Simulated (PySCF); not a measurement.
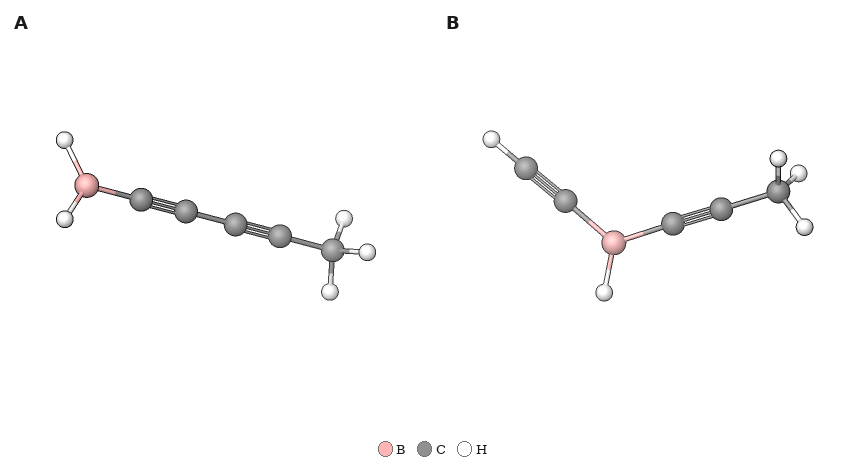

2 stationary structures of one formula. Geometries: PBE0-D3(BJ)/def2-SVP. Electronic energies: PBE0-D3(BJ)/def2-SVP (PySCF 2.14.0), without zero-point energy. No frequency run is at hand to confirm each as a minimum.

Are they conformers, stereoisomers or constitutional isomers?

Answer. They are constitutional isomers of C5H5B: A `BC#CC#CC`, B `C#CBC#CC`.

Which structure is the most stable?

Answer. B is lowest; A lies 22.5 kJ/mol above it.

Run times: of two timed runs behind this (PBE0-D3(BJ)/def2-SVP geometry optimisation; inputs of 11 atoms), the shorter took 20 s of wall time and the longer 27 s, on one thread of Arm Neoverse V1. The hosts were shared with other jobs.
